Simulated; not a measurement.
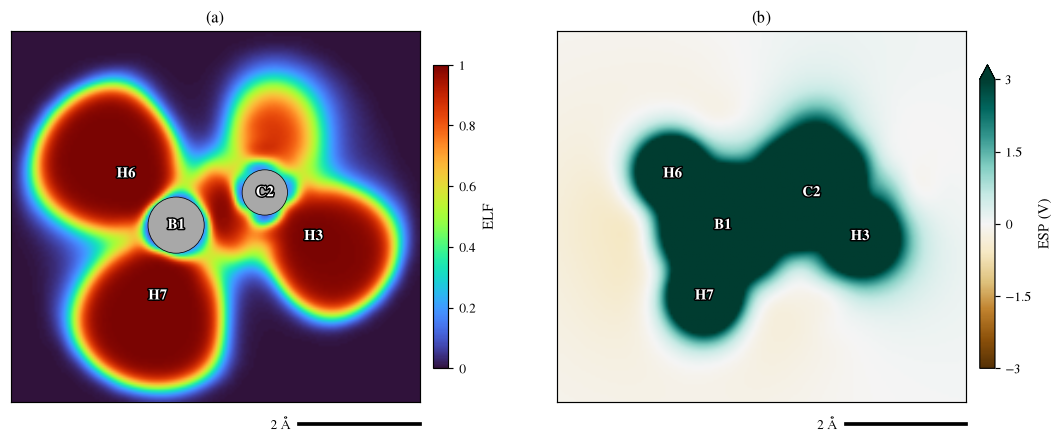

CH5B. (a) ELF; (b) molecular electrostatic potential on the plane of atoms H6, B1 and H7. Grey discs cover the atomic cores in the ELF map.

Not at a stationary point (largest force 0.8 eV/Å).

These are results of RKS PBE0-D4/def2-SVP, not measurements.

```xyz
7

B     0.4016   -0.0051    0.0335
C     0.7885   -0.0386    1.5569
H    -0.0145   -0.2812    2.2755
H     1.6528   -0.7023    1.7245
H     1.1650    0.9745    1.7998
H     1.3387    0.0628   -0.7032
H    -0.7337   -0.0101   -0.3918
```

**Read the bonding off the picture.**

The section cuts through B, C and H sites. C–B (1.57 Å): the ELF peaks at about 1 between the atoms (a shared electron pair). C–H (1.10 Å): the ELF climbs to about 1 towards the hydrogen, as it does in any bond to H (a covalent bond by its length). B–H (1.19 Å): the ELF climbs to about 1 towards the hydrogen; a covalent bond by its length. Outside the dense part of the molecule the potential is most negative (−0.6 V) near H6.

The PBE0-D4/def2-SVP relaxation behind this (7 atoms in its input) took 8.3 s (wall time) on one thread of Arm Neoverse V1, with a peak memory of 0.11 GiB. The host was shared, and the program was a development build.
